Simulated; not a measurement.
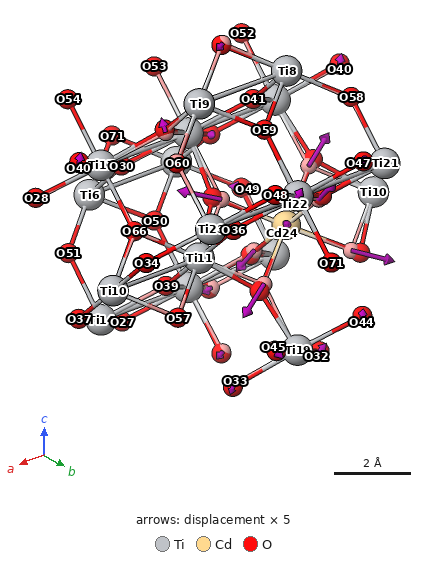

This is a relaxation of a defect cell of composition Ti23CdO48 (cell charge −1). The starting structure is drawn faded, the final one solid; purple arrows show the displacements, magnified 5 times.

The picture is a ball-and-stick view of the atoms within 5.0 Å of the atom that moves most (axes of the cell of the calculation, reduced to other axes (origin shifted)), seen from a free direction. Lengths and directions refer to the drawn axes.

Level of theory: DFT, PBEsol, PAW, plane waves. Set-up: plane-wave cutoff 420 eV; k-point mesh 1 × 1 × 1; mesh shifted by (0.25, 0.25, 0.25); collinear spin; atoms relaxed in a fixed cell; force threshold 0.03 eV/Å; at most 80 steps.

### Atoms of which element are displaced furthest, and by how much?

Oxygen: up to 0.26 Å, against 0.07 Å for titanium.

### What did the optimiser do to the structure, and how much energy did it gain?

After 9 geometry steps the energy has fallen by 3.280 eV per cell of the calculation. The largest force component goes from 4.1 to 0.026 eV/Å. The largest moves, 0.26 Å, are those of O atoms. By element the largest moves are O 0.26 Å, Ti 0.07 Å, Cd 0.06 Å. The cell stays as it was. Some distances before and after: Cd–O 1.894 → 2.192 Å, Cd–O 1.919 → 2.191 Å, Cd–O 1.959 → 2.194 Å, Cd–O 1.922 → 2.126 Å. Bond angles that change, for instance: Ti–O–Ti 130.1° → 144.6°, Ti–O–Ti 131.2° → 144.3°, Ti–O–Ti 131.8° → 144.6°. The run took 13 s on 1 × NVIDIA GB200 with 8 threads of Arm Neoverse-V2, peak memory 2 GiB.

Limits of the set-up: the cell is charged, on a uniform background, and energies carry no finite-size correction.
